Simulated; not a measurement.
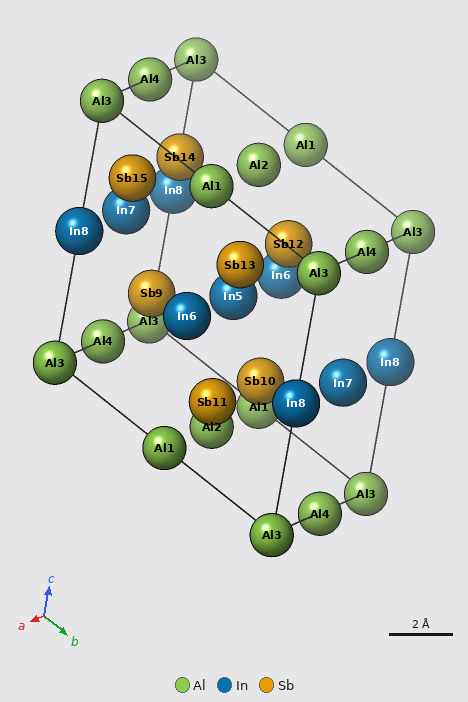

**Figure 1.** The starting structure (spheres-only view of the cell of the calculation, seen slightly off an axis; atoms are numbered from 1 in the order of the input). An atom can appear more than once, as a periodic image.

# Geometry relaxation, with input and output: Al4In4Sb7 (part 1 of 3)

Al4In4Sb7 (P1, 15 atoms in the cell), computed with DFT PBE, scalar-relativistic, plane waves, PAW, no spin polarisation.

The structure was built on a prototype by a generator; it need not be a known phase. It belongs to a series of runs on one base structure; here: 1 of 8 Sb atoms taken out at random. Figures and captions count atoms from 1; the log counts them from 0 in places.

**Input**
```yaml
crystal:
  lattice:
    - [0.0, 9.0766176206, 0.0]
    - [-9.0766176206, 0.0, 0.0]
    - [4.5383088103, -4.5383088103, 6.4307521674]
  atoms:
    - { symbol: Al, position: [0.0018326574, 0.5025416754, 0.9994025787] }
    - { symbol: Al, position: [0.504020237, 0.5035032137, 0.0030393324] }
    - { symbol: Al, position: [0.9947472142, 0.9963100785, 0.9908153765] }
    - { symbol: Al, position: [0.5045944924, 0.0032853971, 0.9997785155] }
    - { symbol: In, position: [0.5031779161, 0.4960519263, 0.4972280331] }
    - { symbol: In, position: [0.9990184355, 0.4971956656, 0.499693531] }
    - { symbol: In, position: [0.4962216263, 0.9986589469, 0.4959708602] }
    - { symbol: In, position: [0.999804967, 0.0008943542, 0.4975953735] }
    - { symbol: Sb, position: [0.3663422553, 0.1160904937, 0.2350724479] }
    - { symbol: Sb, position: [0.367634958, 0.6195646752, 0.2315066295] }
    - { symbol: Sb, position: [0.8638114961, 0.6148309648, 0.2280708561] }
    - { symbol: Sb, position: [0.3886857522, 0.6407146617, 0.7732651188] }
    - { symbol: Sb, position: [0.8836054457, 0.633915545, 0.7677529732] }
    - { symbol: Sb, position: [0.3829043873, 0.1382137557, 0.7729643398] }
    - { symbol: Sb, position: [0.8849697736, 0.1367217295, 0.7710809305] }
  symmetry: { detect: false }
basis:
  ecutwfc: 420
kpoints:
  mp_grid: { grid: [2, 2, 2], shift: [0.5, 0.5, 0.5] }
hamiltonian:
  xc: pbe
scf:
  occupations: { method: gaussian, width: 0.1 }
  lower_state_search: "off"
output:
  forces: true
  stress: true
  eigenvalues: true
relax:
  adjacent_minimum: "off"
  f_tol: 0.04
  max_steps: 50
  cell: { stress_tol: 0.3 }
```

Machine: 4 threads of Arm Neoverse V2, 24 GiB of memory available, shared host.

Launch command:
```bash
dft run input.yaml --threads 4 --pin off --max-ram 9216MiB --backend cpu --events-out ev --progress --plain --runs-dir out
```

**The program's output**
```
Engine: dft, aarch64-unknown-linux-gnu
Pseudopotentials: kind: paw
Pseudopotential: Al, paw, valence charge 3, recommended cutoff 420 eV (normal), Al.paw
Pseudopotential: In, paw, valence charge 13, recommended cutoff 420 eV (normal), In.paw
Pseudopotential: Sb, paw, valence charge 15, recommended cutoff 420 eV (normal), Sb.paw
Functional definition: PBE
  parameter kappa = 0.804
  parameter beta = 0.06672455060314922
  exchange = pbe_x(kappa = kappa, mu = beta*pi^2/3)
  correlation = pbe_c(beta = beta)
Crystal: 15 atoms, lattice volume = 529.797 Å³
Basis set: ecut = 420 eV, 10417 PW (Γ), exchange–correlation on 128×128×128 points (8 copies of the dense FFT grid, shifted against one another)
Bands: 102, of which v1, the nominal top of the filled ones, is band 85 counted from 1 (84 counted from 0)
Symmetry: 1 space group operations
k-points: 4 of 8 (time reversal used)
Non-local potential: Al, projectors of the file, l = 0: 2, l = 1: 2, l = 2: 1
Non-local potential: In, projectors of the file, l = 0: 2, l = 1: 2, l = 2: 2, l = 3: 2
Non-local potential: Sb, projectors of the file, l = 0: 2, l = 1: 2, l = 2: 2, l = 3: 2
PAW form: soft (Blöchl's): semilocal exchange-correlation on the pseudo side does not see the compensation charge
PAW one-centre angular grid: Al, 110 points (default); XC on 64 Gauss nodes
PAW one-centre angular grid: In, 590 points (default); XC on 64 Gauss nodes
PAW one-centre angular grid: Sb, 590 points (default); XC on 64 Gauss nodes
Initial density: superposition of atomic densities (neutral atoms: chi_scale 0, normalization atom), corrected by the library's trained network
Initial wavefunctions: pseudopotential atomic-orbital guess
Functional: x = pbe(κ = 0.804, μ = 0.2195149727645171), c = pbe(β = 0.06672455060314922)
SCF iter   1: F=—  HF=-69932.532741 eV  |F-HF|=—  |Δ(HF+E_count)|=         —  Δρ=2.55e-3  dr2=8.93e-2  ethr=1.77e-3  ⟨swp⟩=7.5  Hψ=1665  notcnv=0
preconditioner: auto → LDOS  [metal: Δε(μ)=0.015 eV  Ē_g=10.967 eV  σ=0.100 eV  W_gap=0.08  n_scr=112 (ndim 8)  ℏωp=16.1 eV  f_vac=0.059  D(μ)=5.61/eV (n_scr^D=22)  β→1.0]
SCF iter   2: F=—  HF=-69932.516896 eV  |F-HF|=—  |Δ(HF+E_count)|=   1.58e-2  Δρ=1.49e-3  dr2=3.39e-2  ethr=5.28e-5  ⟨swp⟩=2.0  Hψ=695  notcnv=0  defer=26
SCF iter   3: F=—  HF=-69932.513587 eV  |F-HF|=—  |Δ(HF+E_count)|=   3.31e-3  Δρ=1.03e-3  dr2=2.21e-2  ethr=2.00e-5  ⟨swp⟩=2.0  Hψ=594  notcnv=0  defer=26
SCF iter   4: F=—  HF=-69932.508638 eV  |F-HF|=—  |Δ(HF+E_count)|=   4.95e-3  Δρ=4.63e-4  dr2=3.40e-3  ethr=1.31e-5  ⟨swp⟩=2.0  Hψ=454  notcnv=0  defer=26
SCF iter   5: F=—  HF=-69932.507830 eV  |F-HF|=—  |Δ(HF+E_count)|=   8.08e-4  Δρ=1.83e-4  dr2=7.49e-4  ethr=2.01e-6  ⟨swp⟩=2.0  Hψ=571  notcnv=0  defer=26
SCF iter   6: F=—  HF=-69932.507661 eV  |F-HF|=—  |Δ(HF+E_count)|=   1.69e-4  Δρ=6.75e-5  dr2=1.03e-4  ethr=4.43e-7  ⟨swp⟩=3.0  Hψ=711  notcnv=0  defer=26
SCF iter   7: F=—  HF=-69932.507660 eV  |F-HF|=—  |Δ(HF+E_count)|=   1.15e-6  Δρ=4.02e-5  dr2=3.16e-5  ethr=6.12e-8  ⟨swp⟩=2.0  Hψ=627  notcnv=0  defer=26
SCF iter   8: F=—  HF=-69932.507392 eV  |F-HF|=—  |Δ(HF+E_count)|=   2.68e-4  Δρ=1.54e-5  dr2=3.45e-6  ethr=1.87e-8  ⟨swp⟩=2.0  Hψ=667  notcnv=0  defer=5
SCF iter   9: F=—  HF=-69932.507393 eV  |F-HF|=—  |Δ(HF+E_count)|=   2.36e-7  Δρ=7.08e-6  dr2=8.28e-7  ethr=2.04e-9  ⟨swp⟩=2.0  Hψ=571  notcnv=0  defer=5
SCF iter  10: F=—  HF=-69932.507393 eV  |F-HF|=—  |Δ(HF+E_count)|=   3.69e-8  Δρ=3.28e-6  dr2=1.58e-7  ethr=4.90e-10  ⟨swp⟩=2.0  Hψ=563  notcnv=0  defer=5
SCF iter  11: F=-69932.507393 eV  HF=-69932.507393 eV  |F-HF|=1.92e-8  |Δ(HF+E_count)|=   1.42e-8  Δρ=1.47e-6  dr2=3.48e-8  ethr=5.92e-11  ⟨swp⟩=12.2  Hψ=1777  notcnv=0
SCF 1 converged in 11 iterations: F = -69932.507393 eV  dr2 = 3.48e-8
  greatest PAW one-centre occupation: 0.995 electrons in one spin orbital (limit 2), on the Sb atom at site 10 (counted from 0), in its partial waves of l = 2
relax step   1: F+E_penalty+E_count = -69932.50739253 eV  Δ(F+E_penalty+E_count) = +0.000e0 eV  max|allowed force component| = 4.301e-1 eV/Å  Δτ_max = 0.0000 Å  P = -0.377 GPa  Ω = 529.797 Å³  (11 SCF iters, dr2 threshold 1.00e-7 eV, accepted)
Crystal: 15 atoms, lattice volume = 516.197 Å³
Basis set: ecut = 420 eV, 10035 PW (Γ), exchange–correlation on 128×128×128 points (8 copies of the dense FFT grid, shifted against one another)
Initial density: handed on by an earlier stage of this run
Initial wavefunctions: those handed on with the density
iter 1 solved again at ethr=7.38e-5 eV; its pass at ethr=3.10e-3 eV (dr2=1.25e-1 eV) is discarded
SCF iter   1: F=—  HF=-69932.745800 eV  |F-HF|=—  |Δ(HF+E_count)|=         —  Δρ=4.75e-3  dr2=1.28e-1  ethr=7.38e-5  ⟨swp⟩=1.5  Hψ=1980  notcnv=0
preconditioner: auto → LDOS  [metal: Δε(μ)=0.020 eV  Ē_g=11.028 eV  σ=0.100 eV  W_gap=0.11  n_scr=112 (ndim 8)  ℏωp=16.3 eV  f_vac=0.033  D(μ)=5.59/eV (n_scr^D=20)  β→1.0]
SCF iter   2: F=—  HF=-69932.747594 eV  |F-HF|=—  |Δ(HF+E_count)|=   1.79e-3  Δρ=2.98e-3  dr2=1.30e-1  ethr=7.38e-5  ⟨swp⟩=3.5  Hψ=796  notcnv=0
SCF iter   3: F=—  HF=-69932.716015 eV  |F-HF|=—  |Δ(HF+E_count)|=   3.16e-2  Δρ=7.97e-4  dr2=1.21e-2  ethr=7.38e-5  ⟨swp⟩=2.2  Hψ=735  notcnv=0  defer=7
SCF iter   4: F=—  HF=-69932.714061 eV  |F-HF|=—  |Δ(HF+E_count)|=   1.95e-3  Δρ=4.17e-4  dr2=2.81e-3  ethr=7.14e-6  ⟨swp⟩=2.0  Hψ=659  notcnv=0  defer=7
SCF iter   5: F=—  HF=-69932.713471 eV  |F-HF|=—  |Δ(HF+E_count)|=   5.90e-4  Δρ=1.80e-4  dr2=6.95e-4  ethr=1.66e-6  ⟨swp⟩=2.0  Hψ=627  notcnv=0  defer=7
SCF iter   6: F=—  HF=-69932.713110 eV  |F-HF|=—  |Δ(HF+E_count)|=   3.62e-4  Δρ=9.71e-5  dr2=1.56e-4  ethr=4.11e-7  ⟨swp⟩=2.0  Hψ=470  notcnv=0  defer=7
SCF iter   7: F=—  HF=-69932.713075 eV  |F-HF|=—  |Δ(HF+E_count)|=   3.43e-5  Δρ=3.22e-5  dr2=1.59e-5  ethr=9.20e-8  ⟨swp⟩=2.0  Hψ=563  notcnv=0  defer=7
SCF iter   8: F=—  HF=-69932.713076 eV  |F-HF|=—  |Δ(HF+E_count)|=   2.59e-7  Δρ=1.71e-5  dr2=4.48e-6  ethr=9.39e-9  ⟨swp⟩=2.2  Hψ=649  notcnv=0  defer=4
SCF iter   9: F=-69932.713076 eV  HF=-69932.713076 eV  |F-HF|=3.87e-8  |Δ(HF+E_count)|=   3.36e-8  Δρ=6.87e-6  dr2=4.83e-7  ethr=8.88e-10  ⟨swp⟩=9.5  Hψ=1908  notcnv=0
SCF 2 converged in 9 iterations: F = -69932.713076 eV  dr2 = 4.83e-7
relax step   2: F+E_penalty+E_count = -69932.71307562 eV  Δ(F+E_penalty+E_count) = -2.057e-1 eV  max|allowed force component| = 4.097e-1 eV/Å  Δτ_max = 0.1977 Å  P = -0.083 GPa  Ω = 516.197 Å³  energy of the carried Pulay correction = +2.439e-3 eV  (9 SCF iters, dr2 threshold 1.50e-6 eV, accepted)
[... from here on the SCF iterations and repeated set-up lines of each step are left out, up to the last step ...]
SCF 3 converged in 8 iterations: F = -69932.818140 eV  dr2 = 5.46e-7
relax step   3: F+E_penalty+E_count = -69932.81814025 eV  Δ(F+E_penalty+E_count) = -1.051e-1 eV  max|allowed force component| = 1.520e-1 eV/Å  Δτ_max = 0.0908 Å  P = +0.020 GPa  Ω = 512.620 Å³  energy of the carried Pulay correction = +3.092e-3 eV  (8 SCF iters, dr2 threshold 1.50e-6 eV, accepted)
SCF 4 converged in 8 iterations: F = -69932.892280 eV  dr2 = 6.51e-7
relax step   4: F+E_penalty+E_count = -69932.89228020 eV  Δ(F+E_penalty+E_count) = -7.414e-2 eV  max|allowed force component| = 1.980e-1 eV/Å  Δτ_max = 0.1608 Å  P = +0.134 GPa  Ω = 510.667 Å³  energy of the carried Pulay correction = +3.450e-3 eV  (8 SCF iters, dr2 threshold 1.44e-6 eV, accepted)
SCF 5 converged in 8 iterations: F = -69932.961537 eV  dr2 = 4.99e-7
relax step   5: F+E_penalty+E_count = -69932.96153736 eV  Δ(F+E_penalty+E_count) = -6.926e-2 eV  max|allowed force component| = 1.755e-1 eV/Å  Δτ_max = 0.1937 Å  P = +0.060 GPa  Ω = 510.309 Å³  energy of the carried Pulay correction = +3.515e-3 eV  (8 SCF iters, dr2 threshold 1.50e-6 eV, accepted)
SCF 6 converged in 7 iterations: F = -69932.992195 eV  dr2 = 1.39e-6
relax step   6: F+E_penalty+E_count = -69932.99219476 eV  Δ(F+E_penalty+E_count) = -3.066e-2 eV  max|allowed force component| = 7.613e-2 eV/Å  Δτ_max = 0.1935 Å  P = -0.016 GPa  Ω = 512.556 Å³  energy of the carried Pulay correction = +3.103e-3 eV  (7 SCF iters, dr2 threshold 1.50e-6 eV, accepted)
SCF 7 converged in 7 iterations: F = -69932.998267 eV  dr2 = 2.21e-7
relax step   7: F+E_penalty+E_count = -69932.99826650 eV  Δ(F+E_penalty+E_count) = -6.072e-3 eV  max|allowed force component| = 6.270e-2 eV/Å  Δτ_max = 0.0865 Å  P = -0.062 GPa  Ω = 511.465 Å³  energy of the carried Pulay correction = +3.303e-3 eV  (7 SCF iters, dr2 threshold 3.62e-7 eV, accepted)
SCF 8 converged in 6 iterations: F = -69933.004961 eV  dr2 = 6.83e-8
relax step   8: F+E_penalty+E_count = -69933.00496097 eV  Δ(F+E_penalty+E_count) = -6.694e-3 eV  max|allowed force component| = 6.398e-2 eV/Å  Δτ_max = 0.0660 Å  P = -0.005 GPa  Ω = 511.096 Å³  energy of the carried Pulay correction = +3.371e-3 eV  (6 SCF iters, dr2 threshold 2.46e-7 eV, accepted)
SCF 9 converged in 7 iterations: F = -69933.020818 eV  dr2 = 6.10e-8
relax step   9: F+E_penalty+E_count = -69933.02081812 eV  Δ(F+E_penalty+E_count) = -1.586e-2 eV  max|allowed force component| = 1.002e-1 eV/Å  Δτ_max = 0.1983 Å  P = +0.019 GPa  Ω = 508.630 Å³  energy of the carried Pulay correction = +3.824e-3 eV  (7 SCF iters, dr2 threshold 2.56e-7 eV, accepted)
SCF 10 converged in 6 iterations: F = -69933.031016 eV  dr2 = 2.91e-7
relax step  10: F+E_penalty+E_count = -69933.03101639 eV  Δ(F+E_penalty+E_count) = -1.020e-2 eV  max|allowed force component| = 1.123e-1 eV/Å  Δτ_max = 0.1999 Å  P = +0.016 GPa  Ω = 506.508 Å³  energy of the carried Pulay correction = +4.216e-3 eV  (6 SCF iters, dr2 threshold 6.27e-7 eV, accepted)
SCF 11 converged in 6 iterations: F = -69933.040334 eV  dr2 = 9.75e-8
relax step  11: F+E_penalty+E_count = -69933.04033395 eV  Δ(F+E_penalty+E_count) = -9.318e-3 eV  max|allowed force component| = 9.068e-2 eV/Å  Δτ_max = 0.0567 Å  P = +0.030 GPa  Ω = 506.841 Å³  energy of the carried Pulay correction = +4.155e-3 eV  (6 SCF iters, dr2 threshold 7.89e-7 eV, accepted)
SCF 12 converged in 6 iterations: F = -69933.056468 eV  dr2 = 3.12e-7
relax step  12: F+E_penalty+E_count = -69933.05646791 eV  Δ(F+E_penalty+E_count) = -1.613e-2 eV  max|allowed force component| = 1.353e-1 eV/Å  Δτ_max = 0.1598 Å  P = -0.006 GPa  Ω = 506.940 Å³  energy of the carried Pulay correction = +4.136e-3 eV  (6 SCF iters, dr2 threshold 5.14e-7 eV, accepted)
SCF 13 converged in 6 iterations: F = -69933.078810 eV  dr2 = 2.90e-7
relax step  13: F+E_penalty+E_count = -69933.07881019 eV  Δ(F+E_penalty+E_count) = -2.234e-2 eV  max|allowed force component| = 1.104e-1 eV/Å  Δτ_max = 0.1948 Å  P = -0.003 GPa  Ω = 508.299 Å³  energy of the carried Pulay correction = +3.885e-3 eV  (6 SCF iters, dr2 threshold 1.14e-6 eV, accepted)
SCF 14 converged in 6 iterations: F = -69933.095843 eV  dr2 = 3.58e-7
relax step  14: F+E_penalty+E_count = -69933.09584285 eV  Δ(F+E_penalty+E_count) = -1.703e-2 eV  max|allowed force component| = 1.361e-1 eV/Å  Δτ_max = 0.1975 Å  P = -0.065 GPa  Ω = 510.514 Å³  energy of the carried Pulay correction = +3.478e-3 eV  (6 SCF iters, dr2 threshold 7.62e-7 eV, accepted)
SCF 15 converged in 6 iterations: F = -69933.100015 eV  dr2 = 1.39e-7
relax step  15: F+E_penalty+E_count = -69933.10001499 eV  Δ(F+E_penalty+E_count) = -4.172e-3 eV  max|allowed force component| = 6.807e-2 eV/Å  Δτ_max = 0.0706 Å  P = -0.018 GPa  Ω = 510.884 Å³  energy of the carried Pulay correction = +3.410e-3 eV  (6 SCF iters, dr2 threshold 1.16e-6 eV, accepted)
SCF 16 converged in 6 iterations: F = -69933.099726 eV  dr2 = 4.32e-8
relax step  16: F+E_penalty+E_count = -69933.09972581 eV  Δ(F+E_penalty+E_count) = +2.892e-4 eV  max|allowed force component| = 4.876e-2 eV/Å  Δτ_max = 0.0757 Å  P = -0.037 GPa  Ω = 510.268 Å³  energy of the carried Pulay correction = +3.523e-3 eV  (6 SCF iters, dr2 threshold 2.90e-7 eV, rejected (line search))
SCF 17 converged in 7 iterations: F = -69933.103922 eV  dr2 = 4.91e-9
relax step  17: F+E_penalty+E_count = -69933.10392219 eV  Δ(F+E_penalty+E_count) = -3.907e-3 eV  max|allowed force component| = 2.437e-2 eV/Å  Δτ_max = 0.0362 Å  P = -0.005 GPa  Ω = 510.007 Å³  energy of the carried Pulay correction = +3.571e-3 eV  (7 SCF iters, accepted)
Basis set: ecut = 420 eV, 9959 PW (Γ), exchange–correlation on 128×120×120 points (8 copies of the dense FFT grid, shifted against one another)
Initial wavefunctions: pseudopotential atomic-orbital guess (no wavefunctions were taken with the density)
iter 1 solved again at ethr=5.27e-7 eV; its pass at ethr=3.10e-3 eV (dr2=8.90e-4 eV) is discarded
SCF iter   1: F=—  HF=-69933.100990 eV  |F-HF|=—  |Δ(HF+E_count)|=         —  Δρ=5.04e-5  dr2=1.92e-6  ethr=5.27e-7  ⟨swp⟩=3.0  Hψ=2698  notcnv=0
preconditioner: auto → Resta (q_TF=auto, 2.270 Å⁻¹)  ε∞=3.2  [insulator: Δε(μ)=0.899 eV  Ē_g=11.015 eV  σ=0.100 eV  W_gap=1.00  n_scr=110 (ndim 8)  ℏωp=16.4 eV  f_vac=0.047  D(μ)=0.00/eV (n_scr^D=0)  ε∞_Penn≈3.2]
SCF iter   2: F=—  HF=-69933.100731 eV  |F-HF|=—  |Δ(HF+E_count)|=   2.59e-4  Δρ=2.54e-5  dr2=4.80e-7  ethr=1.13e-9  ⟨swp⟩=2.2  Hψ=607  notcnv=0
SCF iter   3: F=—  HF=-69933.100733 eV  |F-HF|=—  |Δ(HF+E_count)|=   1.93e-6  Δρ=3.93e-6  dr2=1.50e-8  ethr=2.84e-10  ⟨swp⟩=2.0  Hψ=602  notcnv=0
SCF iter   4: F=-69933.100733 eV  HF=-69933.100733 eV  |F-HF|=3.35e-10  |Δ(HF+E_count)|=   5.02e-8  Δρ=3.91e-7  dr2=5.79e-10  ethr=3.20e-12  ⟨swp⟩=9.2  Hψ=1796  notcnv=0
SCF 18 converged in 4 iterations: F = -69933.100733 eV  dr2 = 5.79e-10
relax step  18: F+E_penalty+E_count = -69933.10073309 eV  Δ(F+E_penalty+E_count) = +3.189e-3 eV  max|allowed force component| = 2.441e-2 eV/Å  Δτ_max = 0.0000 Å  P = -0.007 GPa  Ω = 510.007 Å³  stress off target by 1.60e-2 GPa  SCF on the basis re-selected at this cell (its energy is not comparable with the rows above)  (4 SCF iters)
```

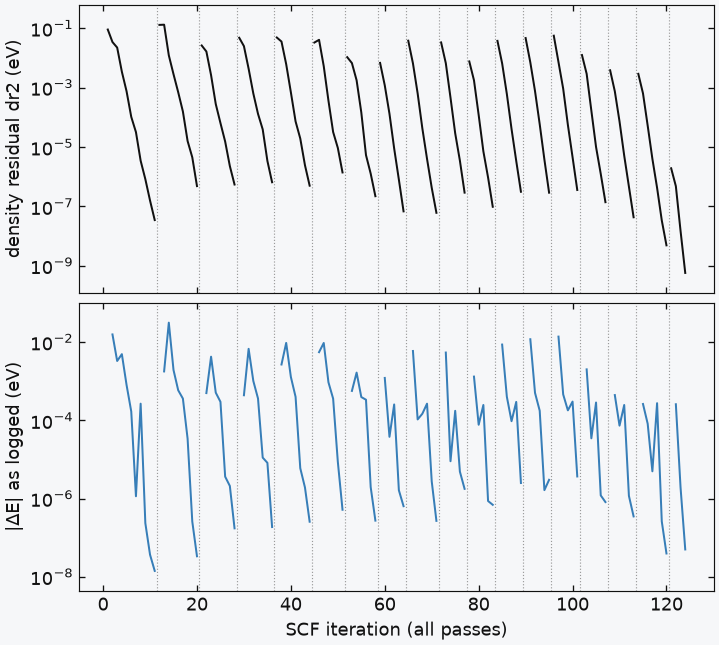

**Figure 2.** Convergence of the self-consistent field: density residual dr2 and size of the energy change against the SCF iteration. The dotted lines part the SCF passes of the relaxation: geometry steps, rejected trials and re-solves on a re-selected basis. The 18 passes take 4 to 11 iterations each, 124 in all.

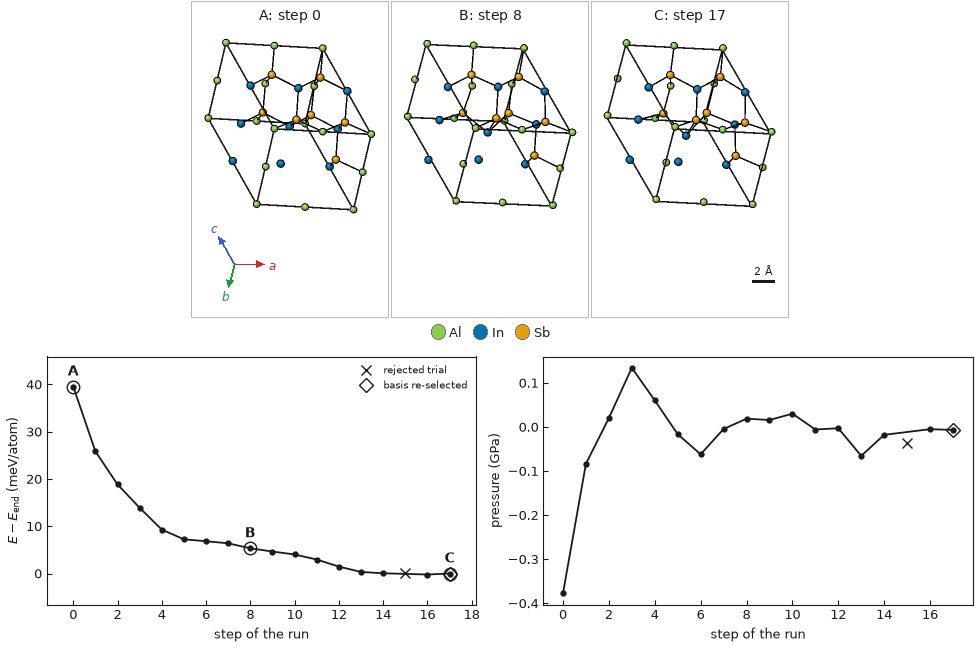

**Figure 3.** Frames of the relaxation (ball-and-stick view of the cell of the calculation (origin shifted), seen at an oblique angle) above the curves, on which the letters mark them (the first geometry is step 0 here and step 1 in the log).

Cost: the PBE cell relaxation behind this (15 atoms in its input) needed 3.3 min on 4 threads of Arm Neoverse V2. The machine was shared with other jobs. The program was a development build.
